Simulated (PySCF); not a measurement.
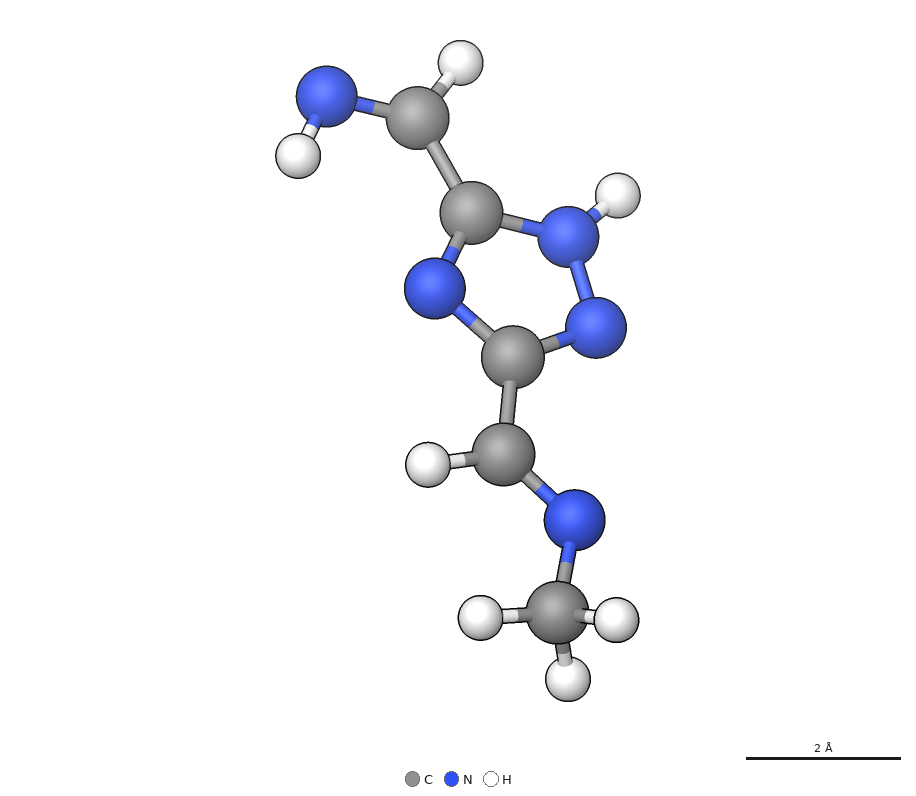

The picture shows a molecular structure as a ball-and-stick model. Every bond is drawn as one stick, whatever its order.

The geometry was computed by an optimisation with PBE0-D3(BJ)/def2-SVP. No frequency run is at hand to confirm it as a minimum.

**Which formula does it have?**

C5H7N5, 17 atoms: 5 carbon, 7 hydrogen and 5 nitrogen.

**Name some functional groups or characteristic bonds that it holds.**

Among them: imine.

The parts below concern this one geometry. Atoms keep their numbers from picture to picture.

**Shape**

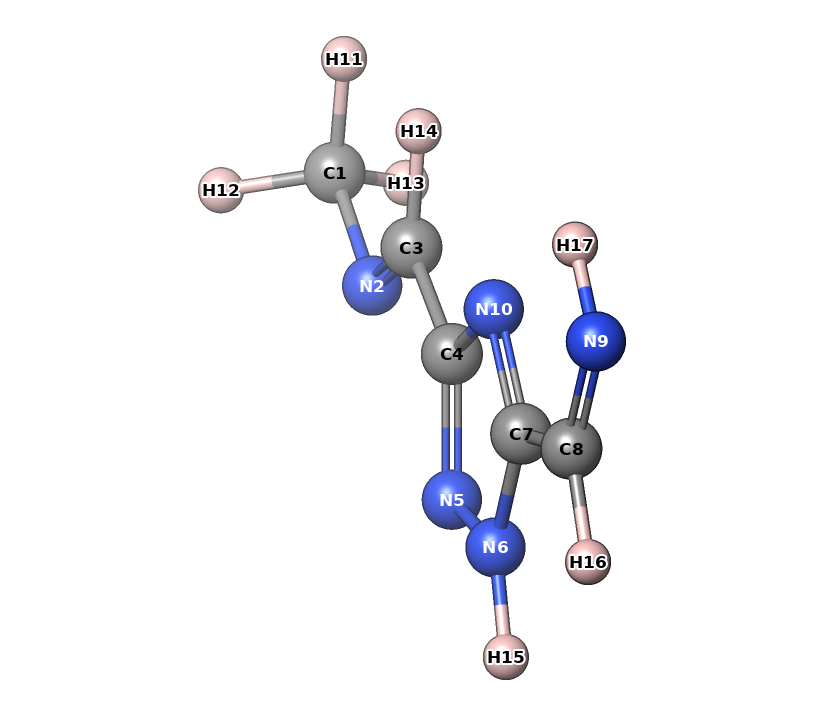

C7 lies behind C8. The molecule seen a little off the C8–C7 bond, C8 in front. Distant atoms are faded towards the background colour. No frequency run is at hand to confirm it as a minimum.

**What is the torsion angle N9–C8–C7–N6? The sign is positive where the front bond must turn clockwise to cover the back bond.**

180°, antiperiplanar (anti).

**NMR shielding**

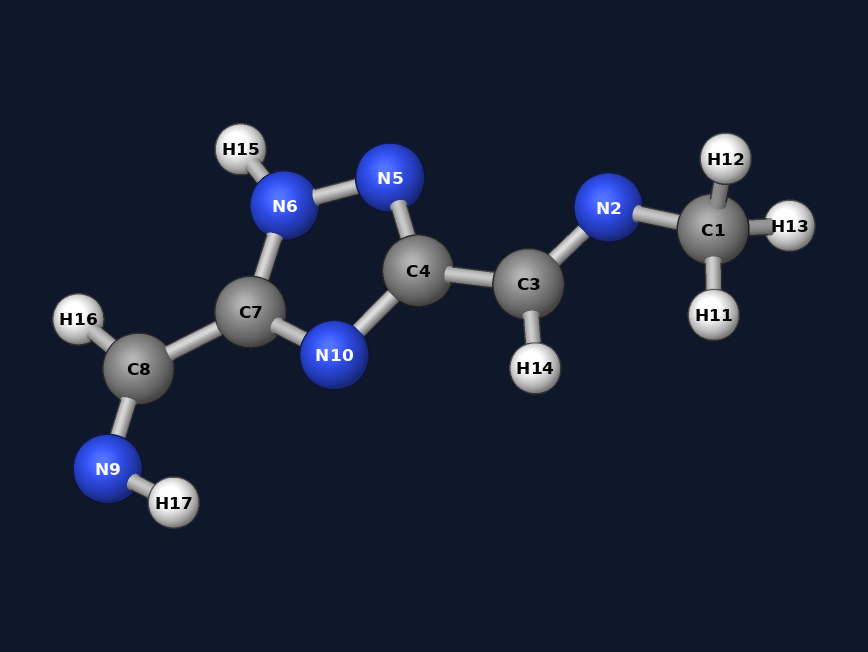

No frequency run is at hand to confirm it as a minimum. Level of theory: GIAO PBE0/pcSseg-1 NMR shielding, non-relativistic, IEF-PCM acetonitrile (PySCF 2.14.0). Principal shieldings σ11 ≤ σ22 ≤ σ33, span Ω = σ33 − σ11, skew κ = 3(σiso − σ22)/Ω.

**Which C atom has the most anisotropic shielding?**

C8, with a span of 217 ppm.

Give the shielding tensors of the C atoms.

| atom | σ11 | σ22 | σ33 | σiso | Ω | κ |
| --- | --- | --- | --- | --- | --- | --- |
| C1 | 107.5 | 115.7 | 175.9 | 133.0 | 68.4 | 0.76 |
| C3 | −79.5 | 54.6 | 94.6 | 23.2 | 174.1 | −0.54 |
| C4 | −47.5 | 12.7 | 95.3 | 20.2 | 142.8 | 0.16 |
| C7 | −27.6 | 16.2 | 102.0 | 30.2 | 129.5 | 0.32 |
| C8 | −90.3 | 29.5 | 126.3 | 21.9 | 216.6 | −0.11 |

Shieldings and span in ppm.

**Ring current**

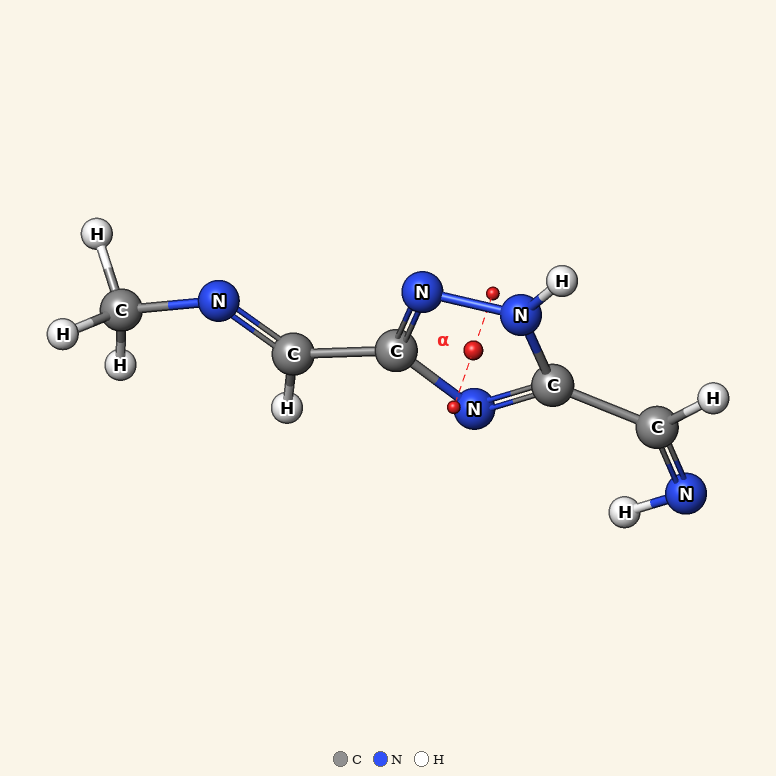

The small points mark where nucleus-independent chemical shifts (NICS) were computed: at the centre of each lettered ring and 1 Å above and below it. No frequency run is at hand to confirm it as a minimum. Properties computed with GIAO PBE0/pcSseg-1 NMR shielding, non-relativistic, IEF-PCM chloroform (PySCF 2.14.0).

Give NICS(0), NICS(1) and the out-of-plane component NICS(1)zz for each ring (means of the two sides).

```tsv
ring	members	NICS(0)	NICS(1)	NICS(1)zz
α	C2N3	−11.9	−11.7	−30.0
```

Values in ppm.

**What do the values say about the ring currents?**

Ring α: diatropic, as in an aromatic ring. NICS is one index among several.

**Levels of theory compared**

No frequency run is at hand to confirm it as a minimum. Program: PySCF 2.14.0.

Compare dipole (D), HOMO–LUMO gap (eV) at these levels: CAM-B3LYP/def2-SVPD; CAM-B3LYP/def2-SVPD in acetonitrile (IEF-PCM); CAM-B3LYP/def2-SVPD in chloroform (IEF-PCM); PBE0/pcSseg-1 in acetonitrile (IEF-PCM); PBE0/pcSseg-1 in chloroform (IEF-PCM).

```
                                        level  dipole (D)  HOMO–LUMO gap (eV)
                          CAM-B3LYP/def2-SVPD        1.24                8.07
CAM-B3LYP/def2-SVPD in acetonitrile (IEF-PCM)        1.69                8.15
  CAM-B3LYP/def2-SVPD in chloroform (IEF-PCM)        1.57                8.12
      PBE0/pcSseg-1 in acetonitrile (IEF-PCM)        1.72                5.85
        PBE0/pcSseg-1 in chloroform (IEF-PCM)        1.59                5.82
```

Wall time of the runs with 17 atoms in the input: PBE0/pcSseg-1 NMR shielding (2 runs), 30 to 32 s each; TDDFT CAM-B3LYP/def2-SVPD (3 runs), 65 to 81 s each; PBE0-D3(BJ)/def2-SVP geometry optimisation, 1.7 min. They ran on one thread of Arm Neoverse V1. This isn't a like-for-like benchmark. The hosts were shared, so the times are rough.
